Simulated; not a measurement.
For Co²⁺ in [Ar] 3d7, the spin moment of the 3d shell is fixed at a series of values. Level of theory: scalar-relativistic Kohn-Sham, PBEsol, spin-polarised, spherical densities, finite nucleus. Computed with the in-house radial solver. Wanted, and plotted below: the energy and the exchange splitting.

The energy falls with the moment, to −2.26 eV at M = 3 μB, the largest moment run, in line with Hund's first rule (at fractional spins the functional's fractional-spin error adds to the fall). A fit E = −I M²/4 gives an exchange integral I of about 1.0 eV, and the exchange splitting grows nearly in proportion to M, to 3.02 eV (1.0 eV per μB).

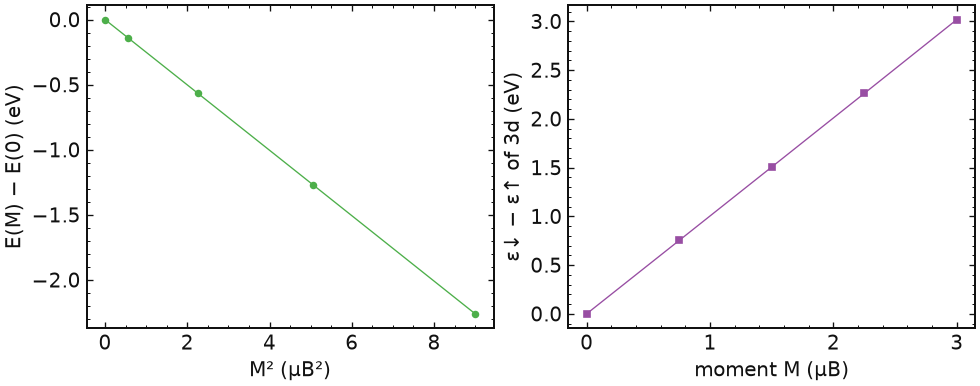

Time and hardware: 5 timed runs behind this needed 0.11 s of wall time each, on one thread (processor not recorded).
